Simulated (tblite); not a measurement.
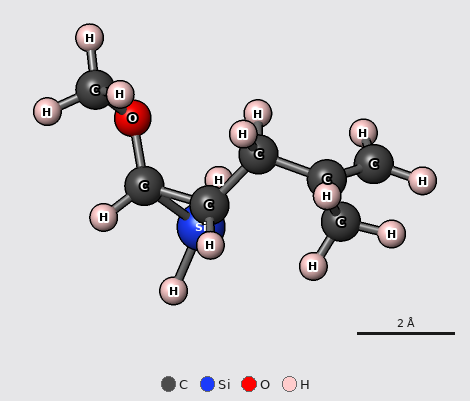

Figure 1. The structure as given in the input (ball-and-stick view, seen at a tilt). Bond lengths as drawn: C–C 1.34 to 1.52 Å, C–H 1.07 to 1.11 Å, C–O 1.42 to 1.44 Å, C–Si 1.84 to 1.92 Å and H–Si 1.48 Å.

**Run report: C7H14OSi, geometry relaxation (part 1 of 2)**

- system: C7H14OSi
- method: GFN2-xTB geometry optimisation, gas phase (tblite 0.8.0)

It belongs to a series of runs on one base structure; here: CH2 inserted into a C-C bond.

**Log**
```
step      E/eV     max force
  0    -756.95802    2.124
  1    -757.10511    0.869
  2    -757.16851    0.728
  3    -757.21222    0.558
  4    -757.24098    0.492
  5    -757.26988    0.492
  6    -757.28843    0.329
  7    -757.30121    0.292
  8    -757.31125    0.188
  9    -757.31917    0.216
 10    -757.32526    0.192
 11    -757.33003    0.179
 12    -757.33337    0.119
 13    -757.33562    0.122
 14    -757.33715    0.098
 15    -757.33829    0.089
 16    -757.33926    0.062
 17    -757.34009    0.082
 18    -757.34077    0.069
 19    -757.34139    0.054
 20    -757.34204    0.061
 21    -757.34281    0.061
 22    -757.34370    0.066
 23    -757.34475    0.097
 24    -757.34603    0.108
 25    -757.34752    0.098
 26    -757.34900    0.089
 27    -757.35033    0.089
 28    -757.35168    0.094
 29    -757.35331    0.108
 30    -757.35524    0.121
 31    -757.35700    0.107
 32    -757.35823    0.091
 33    -757.35907    0.067
 34    -757.35987    0.069
 35    -757.36082    0.072
 36    -757.36185    0.078
 37    -757.36278    0.065
 38    -757.36354    0.055
 39    -757.36419    0.056
 40    -757.36472    0.051
 41    -757.36516    0.046
 42    -757.36558    0.041
 43    -757.36598    0.042
 44    -757.36632    0.034
 45    -757.36658    0.032
 46    -757.36678    0.029
 47    -757.36694    0.022
 48    -757.36707    0.024
 49    -757.36719    0.029
 50    -757.36733    0.029
 51    -757.36752    0.032
 52    -757.36775    0.033
 53    -757.36802    0.041
 54    -757.36833    0.042
 55    -757.36868    0.040
 56    -757.36903    0.045
 57    -757.36937    0.040
 58    -757.36967    0.048
 59    -757.36997    0.040
 60    -757.37032    0.049
 61    -757.37074    0.049
 62    -757.37121    0.051
 63    -757.37164    0.047
 64    -757.37198    0.038
 65    -757.37226    0.039
 66    -757.37256    0.050
 67    -757.37287    0.053
 68    -757.37312    0.037
 69    -757.37327    0.022
 70    -757.37338    0.020
 71    -757.37348    0.027
 72    -757.37358    0.025
 73    -757.37365    0.015
 74    -757.37370    0.014
 75    -757.37374    0.016
 76    -757.37380    0.025
 77    -757.37387    0.027
 78    -757.37395    0.020
 79    -757.37401    0.017
 80    -757.37407    0.020
 81    -757.37413    0.021
 82    -757.37418    0.015
 83    -757.37423    0.015
 84    -757.37427    0.021
 85    -757.37432    0.019
 86    -757.37437    0.016
 87    -757.37440    0.012
 88    -757.37444    0.015
 89    -757.37449    0.023
 90    -757.37457    0.027
 91    -757.37467    0.024
 92    -757.37477    0.020
 93    -757.37487    0.023
 94    -757.37497    0.025
 95    -757.37507    0.025
 96    -757.37516    0.026
 97    -757.37523    0.021
 98    -757.37529    0.019
 99    -757.37533    0.019
100    -757.37535    0.011
101    -757.37537    0.009
```

**Trajectory as extended XYZ (Å, eV, eV/Å), 10 of the 102 frames kept, from step=0 to step=101**
```
23
Properties=species:S:1:pos:R:3:forces:R:3 step=0 energy=-756.95802
C     2.4673    1.3157   -1.0477   -0.9910  -0.3020   0.4970
C     1.7770    0.8758    0.0144    0.7470   0.1340  -0.2410
C     2.4750    0.6219    1.3432   -0.6700   0.2810  -0.0910
C     0.2842    0.6402   -0.0307   -0.1800   0.7980   0.6780
C    -0.1271   -0.8126    0.0298    1.1200   0.6320   0.9330
Si   -0.1066   -1.7955   -1.5204   -0.5900  -0.8760  -1.8430
C    -1.5129   -1.2262   -0.3477   -0.6220   0.2390  -1.3280
O    -2.3900   -0.2133   -0.8719    0.0930  -0.8130   0.8480
C    -3.3274    0.2501    0.0860    0.2680   0.3890  -0.0410
H     1.9561    1.5140   -1.9874    0.2590  -0.0660   0.2560
H     3.5245    1.5042   -1.0095    0.0040  -0.0170  -0.0130
H     3.5231    0.8922    1.3084    0.0700   0.0550  -0.1280
H     1.9927    1.2239    2.1392    0.1980  -0.3720  -0.3860
H     2.4068   -0.4318    1.6145   -0.0740   0.0710   0.0250
H    -0.1416    1.1443   -0.9010    0.0190  -0.2560  -0.0980
H    -0.1684    1.1466    0.8506    0.2260  -0.1170  -0.2230
H     0.2971   -1.3021    0.8929   -0.1110  -0.0900   0.3890
H    -0.2587   -1.1303   -2.8334    0.3090  -0.2960   0.5690
H     0.0072   -3.2692   -1.4158    0.1830   0.5280  -0.1130
H    -1.9447   -2.0869    0.1592   -0.4040   0.6560   0.4100
H    -3.9439    1.0409   -0.3742    0.3530  -0.3290  -0.0050
H    -3.9890   -0.5596    0.4054    0.0320  -0.0410   0.1050
H    -2.8056    0.6848    0.9614   -0.2410  -0.2060  -0.2000
23
Properties=species:S:1:pos:R:3:forces:R:3 step=11 energy=-757.33003
C     2.4368    1.3099   -1.0367   -0.0020  -0.0410  -0.0090
C     1.7717    0.8845    0.0250   -0.0650   0.0480   0.0050
C     2.4537    0.6291    1.3354    0.0010  -0.0270  -0.0270
C     0.2848    0.6575   -0.0041   -0.0840  -0.0440  -0.0110
C    -0.0938   -0.8119    0.0135    0.1340  -0.1090  -0.0480
Si   -0.1925   -1.8279   -1.5880   -0.0390  -0.0110   0.0860
C    -1.5234   -1.2221   -0.3892   -0.0240  -0.0050   0.0210
O    -2.3952   -0.2312   -0.8589   -0.0320  -0.0160  -0.1340
C    -3.3057    0.2389    0.0993    0.0380   0.0200  -0.0150
H     1.9481    1.5050   -1.9766    0.0100  -0.0110   0.0100
H     3.5012    1.4757   -1.0058   -0.0110   0.0080  -0.0370
H     3.5059    0.8955    1.2781    0.0030  -0.0020   0.0260
H     1.9869    1.2078    2.1333    0.0030  -0.0180  -0.0420
H     2.3790   -0.4248    1.5988   -0.0110  -0.0170   0.0260
H    -0.1450    1.1065   -0.8987   -0.0210   0.0620  -0.0350
H    -0.1606    1.1484    0.8665   -0.0350   0.0370   0.0580
H     0.2436   -1.3195    0.9119    0.0300  -0.0190   0.0180
H    -0.1370   -1.1440   -2.8650    0.0580  -0.0390   0.0830
H     0.1081   -3.2481   -1.4894    0.0670   0.0540  -0.0550
H    -2.0171   -1.9071    0.3031    0.0290   0.0000  -0.0210
H    -3.8880    1.0084   -0.4034   -0.0650   0.0390   0.0870
H    -3.9700   -0.5637    0.4460   -0.0100  -0.0070  -0.0400
H    -2.7962    0.6600    0.9702    0.0250   0.0960   0.0540
23
Properties=species:S:1:pos:R:3:forces:R:3 step=22 energy=-757.34370
C     2.4202    1.2998   -1.0446   -0.0100  -0.0340   0.0020
C     1.7567    0.8849    0.0225   -0.0390   0.0310   0.0010
C     2.4419    0.6220    1.3300   -0.0170  -0.0020  -0.0130
C     0.2693    0.6578    0.0015   -0.0350  -0.0040  -0.0140
C    -0.0885   -0.8178    0.0119   -0.0440   0.0110   0.0420
Si   -0.1853   -1.8415   -1.5757    0.0200   0.0240  -0.0350
C    -1.5265   -1.2228   -0.3942    0.0140   0.0540   0.0260
O    -2.3967   -0.2245   -0.8664   -0.0180  -0.0440  -0.0030
C    -3.2970    0.2552    0.1028    0.0540   0.0070  -0.0010
H     1.9320    1.4932   -1.9846   -0.0220  -0.0030   0.0110
H     3.4851    1.4610   -1.0219    0.0080  -0.0040  -0.0130
H     3.4954    0.8830    1.2757    0.0040   0.0100   0.0110
H     1.9743    1.2016    2.1260    0.0160   0.0000  -0.0080
H     2.3628   -0.4308    1.5966   -0.0140  -0.0180  -0.0020
H    -0.1655    1.1121   -0.8893   -0.0120   0.0180  -0.0130
H    -0.1799    1.1428    0.8780    0.0360  -0.0330  -0.0240
H     0.2514   -1.3160    0.9146   -0.0310  -0.0320   0.0280
H    -0.0790   -1.1467   -2.8401    0.0200   0.0070  -0.0040
H     0.1764   -3.2491   -1.5217   -0.0040   0.0390   0.0200
H    -2.0227   -1.9016    0.3009    0.0020  -0.0210  -0.0170
H    -3.8976    1.0285   -0.3774    0.0420  -0.0510   0.0020
H    -3.9568   -0.5502    0.4565    0.0360   0.0440  -0.0060
H    -2.7747    0.6860    0.9644   -0.0040   0.0020   0.0080
23
Properties=species:S:1:pos:R:3:forces:R:3 step=34 energy=-757.35987
C     2.3588    1.2599   -1.0730   -0.0100   0.0050   0.0010
C     1.7077    0.8810    0.0150    0.0270  -0.0150   0.0120
C     2.4021    0.6069    1.3144    0.0180  -0.0030   0.0080
C     0.2204    0.6585    0.0297    0.0380   0.0370  -0.0180
C    -0.1140   -0.8213    0.0486   -0.0130   0.0390   0.0230
Si   -0.1174   -1.7991   -1.5700   -0.0210   0.0060   0.0650
C    -1.5211   -1.2435   -0.4236   -0.0010  -0.0200  -0.0230
O    -2.3946   -0.2474   -0.8815   -0.0110  -0.0220  -0.0530
C    -3.2312    0.2874    0.1159    0.0120  -0.0180  -0.0180
H     1.8501    1.4520   -2.0029   -0.0090  -0.0050   0.0130
H     3.4283    1.4004   -1.0821   -0.0490  -0.0110   0.0210
H     3.4601    0.8505    1.2587   -0.0130  -0.0070  -0.0110
H     1.9479    1.1903    2.1150    0.0190   0.0060   0.0030
H     2.3002   -0.4467    1.5746    0.0280   0.0190   0.0060
H    -0.2339    1.1064   -0.8544   -0.0270   0.0100  -0.0170
H    -0.2056    1.1477    0.9126    0.0000  -0.0170   0.0220
H     0.1929   -1.3122    0.9671    0.0170  -0.0160  -0.0080
H     0.0668   -1.0881   -2.8153   -0.0070   0.0320   0.0010
H     0.2849   -3.1917   -1.5061   -0.0150  -0.0470  -0.0010
H    -2.0196   -1.9689    0.2253   -0.0050   0.0420  -0.0310
H    -3.8379    1.0509   -0.3681   -0.0210  -0.0120  -0.0020
H    -3.8843   -0.4914    0.5315    0.0030   0.0230   0.0170
H    -2.6654    0.7454    0.9342    0.0410  -0.0270  -0.0080
23
Properties=species:S:1:pos:R:3:forces:R:3 step=45 energy=-757.36658
C     2.3250    1.2427   -1.0780   -0.0120   0.0200   0.0030
C     1.6865    0.8777    0.0214    0.0070  -0.0230   0.0020
C     2.3993    0.6045    1.3105    0.0130   0.0110   0.0140
C     0.1985    0.6653    0.0497   -0.0040   0.0100   0.0100
C    -0.1377   -0.8146    0.0615    0.0160   0.0000   0.0030
Si   -0.0899   -1.7908   -1.5572   -0.0050  -0.0030   0.0000
C    -1.5265   -1.2550   -0.4497   -0.0130   0.0050  -0.0010
O    -2.4101   -0.2754   -0.9184    0.0020   0.0070  -0.0260
C    -3.1965    0.2909    0.1027    0.0060   0.0120  -0.0140
H     1.8022    1.4350   -1.9992    0.0020   0.0010  -0.0130
H     3.3942    1.3735   -1.1001   -0.0070   0.0000  -0.0040
H     3.4558    0.8450    1.2348    0.0250  -0.0070  -0.0160
H     1.9653    1.1945    2.1168   -0.0110   0.0110   0.0120
H     2.3007   -0.4467    1.5790    0.0090   0.0050  -0.0010
H    -0.2657    1.1210   -0.8261    0.0000   0.0010  -0.0090
H    -0.2143    1.1496    0.9413   -0.0030  -0.0140   0.0290
H     0.1583   -1.3073    0.9822   -0.0120  -0.0100   0.0140
H     0.1164   -1.0463   -2.7798   -0.0010  -0.0090  -0.0100
H     0.2988   -3.1887   -1.4997    0.0010  -0.0050  -0.0100
H    -2.0305   -1.9833    0.1894    0.0030  -0.0240   0.0090
H    -3.8162    1.0551   -0.3629   -0.0100  -0.0010  -0.0150
H    -3.8397   -0.4689    0.5657    0.0040   0.0050   0.0040
H    -2.5787    0.7492    0.8813   -0.0100   0.0080   0.0180
23
Properties=species:S:1:pos:R:3:forces:R:3 step=56 energy=-757.36903
C     2.3042    1.2459   -1.0774    0.0020   0.0000   0.0080
C     1.6824    0.8756    0.0300   -0.0070  -0.0260   0.0000
C     2.4166    0.6121    1.3089    0.0100   0.0050   0.0180
C     0.1959    0.6561    0.0767   -0.0320  -0.0080   0.0030
C    -0.1439   -0.8238    0.0710   -0.0070  -0.0140  -0.0010
Si   -0.0830   -1.7933   -1.5518    0.0050  -0.0160  -0.0420
C    -1.5301   -1.2595   -0.4588    0.0060   0.0080   0.0100
O    -2.4095   -0.2785   -0.9318    0.0060  -0.0050   0.0060
C    -3.1911    0.3010    0.0864    0.0030   0.0130  -0.0110
H     1.7761    1.4352   -1.9963   -0.0190  -0.0030   0.0090
H     3.3724    1.3786   -1.1075    0.0220   0.0130  -0.0170
H     3.4722    0.8480    1.2122    0.0330   0.0070  -0.0180
H     1.9985    1.2118    2.1162   -0.0120   0.0130   0.0170
H     2.3228   -0.4354    1.5913   -0.0170  -0.0140  -0.0060
H    -0.2766    1.1244   -0.7877   -0.0200   0.0010  -0.0090
H    -0.2104    1.1212    0.9817    0.0220   0.0110   0.0120
H     0.1298   -1.3219    0.9961    0.0320  -0.0140  -0.0060
H     0.1236   -1.0578   -2.7808    0.0060   0.0100   0.0160
H     0.2970   -3.1954   -1.5174   -0.0010   0.0100   0.0200
H    -2.0356   -1.9941    0.1724   -0.0200   0.0050   0.0090
H    -3.8181    1.0527   -0.3899   -0.0080  -0.0030  -0.0020
H    -3.8272   -0.4531    0.5691    0.0130   0.0080  -0.0120
H    -2.5707    0.7772    0.8529   -0.0160   0.0000  -0.0020
```

Time and hardware: the GFN2-xTB geometry optimisation behind this (23 atoms in its input) needed 3.1 s of wall time on one thread of Intel Xeon at 2.5 GHz, with a peak memory of 0.18 GiB. The host was shared with other jobs, which can slow a run.
